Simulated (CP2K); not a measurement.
# Inner-shell spectrum of methylammonium

Wanted: line positions and strengths at the C K and N K edges of methylammonium.

Calculated with CP2K 2026.2; linear-response TDDFT with core-valence separation, all-electron GAPW.

## 1. Set-up

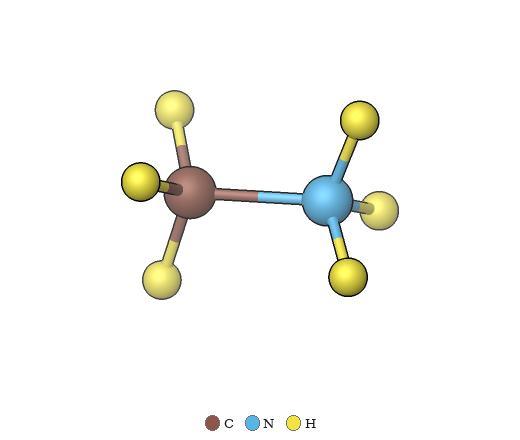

The cell as given, tilted (carbon brown, nitrogen blue, hydrogen yellow).

Bond lengths: C1–N2 1.476 Å, C1–H3 1.092 Å, C1–H4 1.092 Å, C1–H5 1.092 Å, N2–H6 1.029 Å, N2–H7 1.029 Å, N2–H8 1.028 Å. Angles: C1–N2–H6 111.4°, C1–N2–H7 111.4°, C1–N2–H8 111.4°, H6–N2–H7 107.5°, H6–N2–H8 107.5°, H7–N2–H8 107.5°, N2–C1–H3 107.8°, N2–C1–H4 107.8°, N2–C1–H5 107.8°, H3–C1–H4 111.1°, H3–C1–H5 111.1°, H4–C1–H5 111.1°.

## 2. Geometry

The start structure is a rough guess, built from the bonding pattern.

run.inp reads:

```
&GLOBAL
  PROJECT mol
  RUN_TYPE GEO_OPT
  PRINT_LEVEL LOW
  PREFERRED_DIAG_LIBRARY SCALAPACK
&END GLOBAL
&MOTION
  &GEO_OPT
    OPTIMIZER BFGS
    MAX_ITER 60
    MAX_FORCE 6.0E-4
    MAX_DR 6.0E-3
    RMS_DR 3.0E-3
  &END GEO_OPT
&END MOTION
&FORCE_EVAL
  &DFT
    BASIS_SET_FILE_NAME BASIS_MOLOPT_UZH
    POTENTIAL_FILE_NAME POTENTIAL_UZH
    CHARGE 1
    &MGRID
      CUTOFF 320
      REL_CUTOFF 40
    &END MGRID
    &POISSON
      PERIODIC NONE
      PSOLVER WAVELET
    &END POISSON
    &SCF
      EPS_SCF 1.0E-6
      MAX_SCF 60
    &END SCF
    &XC
      &XC_FUNCTIONAL PBE
      &END XC_FUNCTIONAL
    &END XC
  &END DFT
  &SUBSYS
    &CELL
      ABC 10 10 10
      PERIODIC NONE
    &END CELL
    &TOPOLOGY
      &CENTER_COORDINATES
      &END CENTER_COORDINATES
    &END TOPOLOGY
    &COORD
      C    -0.746200    0.101000   -0.014900
      N     0.715800   -0.096900    0.014300
      H    -1.161200   -0.584400   -0.756300
      H    -0.937000    1.139900   -0.290600
      H    -1.132800   -0.118000    0.982100
      H     0.958100   -1.063400    0.269700
      H     1.164700    0.525800    0.698900
      H     1.138600    0.095900   -0.903200
    &END COORD
    &KIND C
      BASIS_SET TZV2P-MOLOPT-PBE-GTH-q4
      POTENTIAL GTH-PBE-q4
    &END KIND
    &KIND N
      BASIS_SET TZV2P-MOLOPT-PBE-GTH-q5
      POTENTIAL GTH-PBE-q5
    &END KIND
    &KIND H
      BASIS_SET TZV2P-MOLOPT-PBE-GTH-q1
      POTENTIAL GTH-PBE-q1
    &END KIND
  &END SUBSYS
&END FORCE_EVAL
```

The run is started by

```
> OMP_NUM_THREADS=2 cp2k.psmp -i run.inp -o run.out
```

Numbers of over 12 decimals in the logs are rounded to 6 here.

What it wrote:

```text
 [... set-up and first SCF ...]
    13 DIIS/Diag.  0.22E-05    0.4     0.00000094       -18.9592397478 -2.59E-12
  *** SCF run converged in    13 steps ***
  Electronic density on regular grids:        -14.0000000002       -0.0000000002
  Core density on regular grids:               14.9999999990       -0.0000000010
  Total charge density on r-space grids:        0.9999999989
  Total charge density g-space grids:           0.9999999989
  Overlap energy of the core charge distribution:               1.09861e-06
[...]
Total charge density on r-space grids:        0.9999999994
  Total charge density g-space grids:           0.9999999994
  Overlap energy of the core charge distribution:               1.03402e-06
  Self energy of the core charge distribution:                -46.617047
  Core Hamiltonian energy:                                     14.333269
  Hartree energy:                                              19.515393
  Exchange-correlation energy:                                 -6.191860
  Total energy:                                               -18.960244
 ENERGY| Total FORCE_EVAL ( QS ) energy [hartree]            -18.960244
```

The job ended after 29 s (2 threads of Arm Neoverse V2, shared host; peak memory 0.61 GiB).

The optimisation converged. Bond lengths (Å): C1–N2 1.515, C–H 1.094, N–H 1.030.

## 3. C K edge, PBEh(45%), aug-cc-pVTZ

One atom of each bonding pattern is excited: C1 (bonded to N and 3 H).

run.inp reads:

```
&GLOBAL
  PROJECT mol
  RUN_TYPE ENERGY
  PRINT_LEVEL LOW
  PREFERRED_DIAG_LIBRARY SCALAPACK
&END GLOBAL
&FORCE_EVAL
  &DFT
    BASIS_SET_FILE_NAME EMSL_BASIS_SETS
    POTENTIAL_FILE_NAME POTENTIAL
    AUTO_BASIS RI_XAS MEDIUM
    CHARGE 1
    &MGRID
      CUTOFF 300
      REL_CUTOFF 50
      NGRIDS 5
    &END MGRID
    &QS
      METHOD GAPW
    &END QS
    &POISSON
      PERIODIC NONE
      PSOLVER WAVELET
    &END POISSON
    &SCF
      SCF_GUESS ATOMIC
      EPS_SCF 1.0E-07
      MAX_SCF 60
    &END SCF
    &XC
      &XC_FUNCTIONAL
        &HYB_GGA_XC_PBEH
          _BETA 0.45
        &END HYB_GGA_XC_PBEH
      &END XC_FUNCTIONAL
      &HF
        FRACTION 0.45
        &MEMORY
          MAX_MEMORY 3600
        &END MEMORY
      &END HF
    &END XC
    &XAS_TDP
      &DONOR_STATES
        DEFINE_EXCITED BY_INDEX
        ATOM_LIST 1
        STATE_TYPES 1s
        N_SEARCH 2
        LOCALIZE
      &END DONOR_STATES
      TAMM_DANCOFF T
      N_EXCITED 30
      GRID C 150 200
      &KERNEL
        RI_REGION 3
        &XC_FUNCTIONAL
          &HYB_GGA_XC_PBEH
            _BETA 0.45
          &END HYB_GGA_XC_PBEH
        &END XC_FUNCTIONAL
        &EXACT_EXCHANGE
          FRACTION 0.45
        &END EXACT_EXCHANGE
      &END KERNEL
    &END XAS_TDP
    &LOCALIZE
    &END LOCALIZE
  &END DFT
  &SUBSYS
    &CELL
      ABC 11 11 11
      PERIODIC NONE
    &END CELL
    &TOPOLOGY
      &CENTER_COORDINATES
      &END CENTER_COORDINATES
    &END TOPOLOGY
    &COORD
      C    -0.762023    0.103998   -0.017708
      N     0.738509   -0.099751    0.019047
      H    -1.184818   -0.580256   -0.759163
      H    -0.963600    1.142562   -0.294631
      H    -1.162767   -0.113761    0.976409
      H     0.981338   -1.068691    0.272795
      H     1.189758    0.524030    0.703694
      H     1.163603    0.091869   -0.900444
    &END COORD
    &KIND C
      BASIS_SET aug-cc-pVTZ
      POTENTIAL ALL
    &END KIND
    &KIND N
      BASIS_SET aug-cc-pVTZ
      POTENTIAL ALL
    &END KIND
    &KIND H
      BASIS_SET aug-cc-pVTZ
      POTENTIAL ALL
    &END KIND
  &END SUBSYS
&END FORCE_EVAL
```

What it wrote:

```text
[banner, memory and clock lines left out]
 [... set-up lines ...]
 [... banner ...]
 TOTAL NUMBERS AND MAXIMUM NUMBERS
  Total number of            - Atomic kinds:                                   3
                             - Atoms:                                          8
                             - Shell sets:                                    80
                             - Shells:                                        82
                             - Primitive Cartesian functions:                110
                             - Cartesian basis functions:                    260
                             - Spherical basis functions:                    230
  Maximum angular momentum of the orbital basis functions:                     3
 SCF PARAMETERS         Density guess:                                    ATOMIC
                        max_scf:                                              60
                        max_scf_history:                                       0
                        max_diis:                                              4
                        eps_scf:                                        1.00E-07
                        eps_scf_history:                                0.00E+00
                        eps_diis:                                       1.00E-01
                        eps_eigval:                                     1.00E-05
                        level_shift [a.u.]:                             0.000000
                        Mixing method:                           DIRECT_P_MIXING
                        No outer SCF
 Extrapolation method: initial_guess
 Number of electrons:                                                         18
 Number of occupied orbitals:                                                  9
 Number of molecular orbitals:                                                 9
 Number of orbital functions:                                                230
 Number of independent orbital functions:                                    230
 SCF WAVEFUNCTION OPTIMIZATION
  Step     Update method      Time    Convergence         Total energy    Change
     1 P_Mix/Diag. 0.40E+00   14.7     0.26199569       -93.2380101095 -9.32E+01
     2 P_Mix/Diag. 0.40E+00    2.5     0.13978330       -94.3501048393 -1.11E+00
     3 P_Mix/Diag. 0.40E+00    2.5     0.10861089       -95.0397230770 -6.90E-01
     4 P_Mix/Diag. 0.40E+00    2.5     0.07279966       -95.4717327269 -4.32E-01
     5 DIIS/Diag.  0.73E-02    2.5     0.04910984       -95.7382648823 -2.67E-01
     6 DIIS/Diag.  0.29E-02    2.4     0.00480188       -96.1491085205 -4.11E-01
     7 DIIS/Diag.  0.67E-02    2.4     0.00743994       -96.1490430832  6.54E-05
     8 DIIS/Diag.  0.15E-02    2.5     0.00159727       -96.1491248263 -8.17E-05
     9 DIIS/Diag.  0.14E-03    2.5     0.00008662       -96.1491271351 -2.31E-06
    10 DIIS/Diag.  0.75E-04    2.5     0.00001243       -96.1491271484 -1.33E-08
    11 DIIS/Diag.  0.36E-05    2.5     0.00000170       -96.1491271505 -2.10E-09
    12 DIIS/Diag.  0.11E-05    2.5     0.00000038       -96.1491271505 -1.10E-11
    13 DIIS/Diag.  0.65E-06    2.5     0.00000010       -96.1491271505 -5.26E-13
    14 DIIS/Diag.  0.42E-07    2.5     7.9407E-09       -96.1491271505 -8.53E-14
  *** SCF run converged in    14 steps ***
  Electronic density on regular grids:        -14.1970057763        3.8029942237
  Core density on regular grids:               19.0000000000       -0.0000000000
  Hard and soft densities (Lebedev):         -126.7739869133     -122.9709939941
  Total Rho_soft + Rho1_hard - Rho1_soft      -17.9999986956
  Total charge density (r-space):               1.0000013044
  Total Rho_soft + Rho0_soft (g-space):         1.0000012636
  Overlap energy of the core charge distribution:               2.72027e-06
  Self energy of the core charge distribution:                -85.375167
  Core Hamiltonian energy:                                    -11.857796
  Hartree energy:                                              31.411593
  Exchange-correlation energy:                                 -3.709411
  Hartree-Fock Exchange energy:                                -6.148214
  GAPW| Exc from hard and soft atomic rho1:                    -4.342073
  GAPW| local Eh = 1 center integrals:                        -16.128061
  Total energy:                                               -96.149127
  !===========================================================================!
  !                              XAS TDP                                      !
  !    Starting TDDFPT driven X-rays absorption spectroscopy calculations     !
  !===========================================================================!
  # Create and initialize the XAS_TDP environment
 LOCALIZE| The spread relative to a set of orbitals is computed
 LOCALIZE| Orbitals to be localized: Those with index between          1 and        2
 LOCALIZE| Spread defined by the Berry phase operator
 LOCALIZE| Optimal unitary transformation generated by Jacobi algorithm
  XAS_TDP| Reference calculation: Restricted Closed-Shell Kohn-Sham
  XAS_TDP| Tamm-Dancoff Approximation (TDA): On
  XAS_TDP| Transition Dipole Representation: VELOCITY
  XAS_TDP| EPS_PGF_XAS: 1.0E-05 (= EPS_PGF_ORB)
  XAS_TDP| EPS_FILTER: 1.0E-10
  XAS_TDP| Radial Grid(s) Info: Kind,  na,  nr
                                   C, 150, 200
  XAS_TDP| RI Region's Radius:  3.00 Ang
  XAS_TDP| XC Kernel Functional(s) used for the kernel:
 [... set-up lines ...]
  XAS_TDP| Exact Exchange Kernel: Yes
  EXACT_EXCHANGE| Scale: 0.450
  EXACT_EXCHANGE| Potential : Coulomb
  EXACT_EXCHANGE| EPS_SCREENING: 1.0E-08
  XAS_TDP| Overlap matrix occupation:  1.00
  # Localizing core orbitals for better identification
    Spread Functional     sum_in -w_i ln(|z_in|^2)    sum_in w_i(1-|z_in|^2)
                          sum_in w_i(1-|z_in|^2)/n
    Initial Spread (Berry) :                 0.1695530343        0.1693285607
                                             0.0846642803
    Localization by iterative Jacobi rotation
    Localization  for spin   1 converged in      1 iterations
    Spread Functional     sum_in -w_i ln(|z_in|^2)    sum_in w_i(1-|z_in|^2)
                          sum_in w_i(1-|z_in|^2)/n
    Total Spread (Berry) :                   0.1695530146        0.1693285410
                                             0.0846642705
  # Diagonalize localized MOs wrt the KS matrix in the subspace of each excited
    atom for better donor state identification.
  # Assign the relevant subset of the    2  lowest energy MOs to excited atoms
                    Associated    Associated        Distance to   MO spread (Ang^2)
  Spin  MO index    atom index     atom kind    MO center (Ang)   -w_i ln(|z_ij|^2)
     1         2             1             C          1.520E-04           2.760E-02
  # Integrating the xc kernel on the atomic grids ...
      Excited atom, natoms in RI_REGION:
                 1                    8
  # Computing the RI 3-center Coulomb integrals ...
  # Computing the RI 3-center Exchange integrals for batch    1(/   1) of 1 atoms of kind: C
  # Start of calculations for donor state of type 1s for atom   1 of kind C
    The following localized MO(s) have been associated with the donor state(s)
    based on the overlap with the components of a minimal STO basis:
                                             Spin   MO index     overlap(sum)
                                                1          2          0.99541
    The next best overlap for spin 1 is 0.00000 for MO with index    1
    Mulliken population analysis retricted to the associated MO(s) yields:
                                                  Spin  MO index     charge
                                                     1         2      0.996
    Calculations done:
    First singlet XAS excitation energy (eV):                284.171004
  !===========================================================================!
  !     End of TDDFPT driven X-rays absorption spectroscopy calculations      !
  !===========================================================================!
 ENERGY| Total FORCE_EVAL ( QS ) energy [hartree]            -96.149127
```

The job ended after 53 s (2 threads; peak memory 2.7 GiB; 98 s of CPU time).

230 basis functions. The leading line of an atom is its first one with 35 % of the strongest within 2.5 eV of its lowest line over the strength cut. The first lines with a strength over 0.0015, states within 0.01 eV together:

| atom | energy (eV) | states | strength, one atom |
| --- | --- | --- | --- |
| C1 (bonded to N and 3 H) | 284.17 | 1 | 0.0452 |
|  | 285.75 | 1 | 0.0093 |
|  | 286.57 | 2 | 0.0626 |
|  | 287.25 | 1 | 0.0161 |
|  | 287.26 | 1 | 0.0042 |
|  | 287.28 | 1 | 0.0042 |
|  | 288.60 | 1 | 0.0053 |

On this uncorrected scale the thresholds (GW2X ionisation energy less its shift, from the run below) lie at C1 292.8 eV; lines above them are discretised continuum.

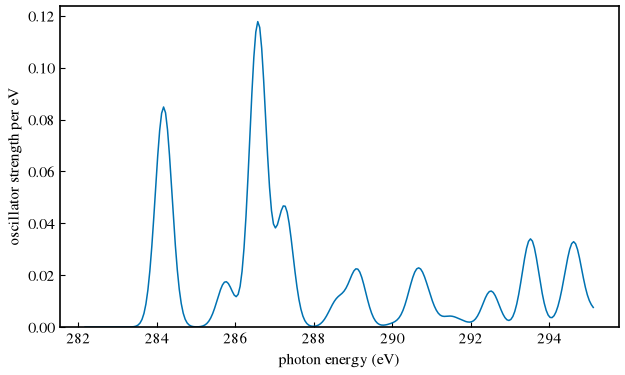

The C K spectrum of all atoms, Gaussian full width 0.5 eV.

## 4. GW2X correction, C K edge

Changed: GW2X switched on. The orbitals of the earlier run with this functional and basis are copied in, so most of the SCF is skipped.

Changes to run.inp since step 3:

```diff
@@ -25,3 +25,3 @@
     &SCF
-      SCF_GUESS ATOMIC
+      SCF_GUESS RESTART
       EPS_SCF 1.0E-07
@@ -64,2 +64,4 @@
       &END KERNEL
+      &GW2X
+      &END GW2X
     &END XAS_TDP
```

What it wrote:

```text
 [... SCF ...]
 Total energy:                                               -96.149127
 [...]
  # Start of calculations for donor state of type 1s for atom   1 of kind C
    The following localized MO(s) have been associated with the donor state(s)
    based on the overlap with the components of a minimal STO basis:
                                             Spin   MO index     overlap(sum)
                                                1          2          0.99541
    The next best overlap for spin 1 is 0.00000 for MO with index    1
    Mulliken population analysis retricted to the associated MO(s) yields:
                                                  Spin  MO index     charge
                                                     1         2      0.996
    - GW2X correction for donor MO with spin  1 and MO index    2:
                             iteration                convergence (eV)
                                     1                       11.961610
                                     2                        1.231003
                                     3                        0.006499
      Final GW2X shift for this donor MO (eV):   5.873075
    Calculations done:
    First singlet XAS excitation energy (eV):                290.044079
    Ionization potentials for XPS (GW2X):                    298.680409
  !===========================================================================!
  !     End of TDDFPT driven X-rays absorption spectroscopy calculations      !
  !===========================================================================!
 ENERGY| Total FORCE_EVAL ( QS ) energy [hartree]            -95.612127
```

Wall time 24 s (2 threads); peak memory 3.1 GiB; 42 s of CPU time.

The closing ENERGY line (-95.612 Ha) differs from the SCF total energy (-96.149 Ha); it is printed after the GW2X step and isn't used here.

Against PBEh(45%) in aug-cc-pVTZ, the leading line moves by +5.87 eV, to 290.04 eV.

| atom | GW2X shift (eV) | core ionisation energy (eV) | leading line (eV) | term value (eV) |
| --- | --- | --- | --- | --- |
| C1 | 5.87 | 298.68 | 290.04 | 8.64 |

## 5. N K edge, PBEh(45%), aug-cc-pVTZ

One atom of each bonding pattern is excited: N2 (bonded to C and 3 H).

Changes to run.inp since step 4:

```diff
@@ -45,3 +45,3 @@
         DEFINE_EXCITED BY_INDEX
-        ATOM_LIST 1
+        ATOM_LIST 2
         STATE_TYPES 1s
@@ -52,3 +52,3 @@
       N_EXCITED 30
-      GRID C 150 200
+      GRID N 150 200
       &KERNEL
@@ -64,4 +64,2 @@
       &END KERNEL
-      &GW2X
-      &END GW2X
     &END XAS_TDP
```

What it wrote:

```text
 [... SCF ...]
 Total energy:                                               -96.149127
 [...]
  # Start of calculations for donor state of type 1s for atom   2 of kind N
    The following localized MO(s) have been associated with the donor state(s)
    based on the overlap with the components of a minimal STO basis:
                                             Spin   MO index     overlap(sum)
                                                1          1          0.99698
    The next best overlap for spin 1 is 0.00000 for MO with index    1
    Mulliken population analysis retricted to the associated MO(s) yields:
                                                  Spin  MO index     charge
                                                     1         1      0.997
    Calculations done:
    First singlet XAS excitation energy (eV):                400.739324
  !===========================================================================!
  !     End of TDDFPT driven X-rays absorption spectroscopy calculations      !
  !===========================================================================!
 ENERGY| Total FORCE_EVAL ( QS ) energy [hartree]            -96.149127
```

Run time: 21 s. Hardware: 2 threads; peak memory 2.7 GiB; 38 s of CPU time.

230 basis functions. The leading line of an atom is its first one with 35 % of the strongest within 2.5 eV of its lowest line over the strength cut. The first lines with a strength over 0.0015, states within 0.01 eV together:

| atom | energy (eV) | states | strength, one atom |
| --- | --- | --- | --- |
| N2 (bonded to C and 3 H) | 400.74 | 1 | 0.0060 |
|  | 401.57 | 1 | 0.0440 |
|  | 401.59 | 1 | 0.0439 |
|  | 402.26 | 1 | 0.0371 |
|  | 404.09 | 1 | 0.0128 |
|  | 405.98 | 2 | 0.0042 |
|  | 407.23 | 2 | 0.0094 |

On this uncorrected scale the thresholds (GW2X ionisation energy less its shift, from the run below) lie at N2 409.6 eV; lines above them are discretised continuum.

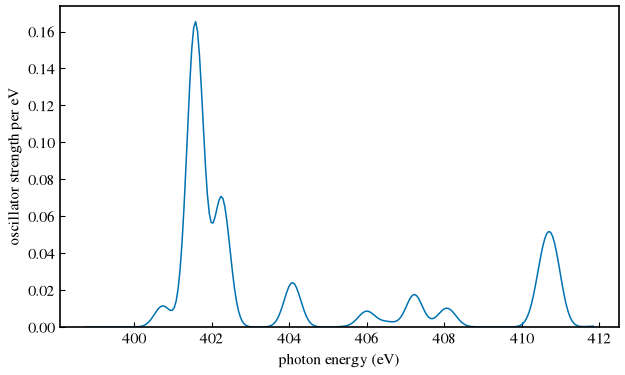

The N K spectrum of all atoms, Gaussian full width 0.5 eV.

## 6. GW2X correction, N K edge

Changed: GW2X switched on. The orbitals of the earlier run with this functional and basis are copied in, so most of the SCF is skipped.

Changes to run.inp since step 5:

```diff
@@ -64,2 +64,4 @@
       &END KERNEL
+      &GW2X
+      &END GW2X
     &END XAS_TDP
```

What it wrote:

```text
 [... SCF ...]
 Total energy:                                               -96.149127
 [...]
  # Start of calculations for donor state of type 1s for atom   2 of kind N
    The following localized MO(s) have been associated with the donor state(s)
    based on the overlap with the components of a minimal STO basis:
                                             Spin   MO index     overlap(sum)
                                                1          1          0.99698
[...]
4                        0.000002
      Final GW2X shift for this donor MO (eV):   4.839478
    Calculations done:
    First singlet XAS excitation energy (eV):                405.578802
    Ionization potentials for XPS (GW2X):                    414.472127
  !===========================================================================!
  !     End of TDDFPT driven X-rays absorption spectroscopy calculations      !
  !===========================================================================!
 ENERGY| Total FORCE_EVAL ( QS ) energy [hartree]            -95.612127
```

Wall time 24 s (2 threads); peak memory 3.1 GiB.

The closing ENERGY line (-95.612 Ha) differs from the SCF total energy (-96.149 Ha); it is printed after the GW2X step and isn't used here.

Against PBEh(45%) in aug-cc-pVTZ, the leading line moves by +4.84 eV, to 406.41 eV.

| atom | GW2X shift (eV) | core ionisation energy (eV) | leading line (eV) | term value (eV) |
| --- | --- | --- | --- | --- |
| N2 | 4.84 | 414.47 | 406.41 | 8.06 |

(Part 1 of 2 ends here.)

[Banner, clock and machine lines of the logs are left out without a mark of their own.]

[Logs are printed without paths, hosts, clocks, repeated set-up lines and the standing remarks that a program may print on its own settings, such as how far it seeks lower states.]

[Hosts, paths, dates, database ids (printed as entryN), source tags and the programs' standing remarks are cut or masked in the printed files.]
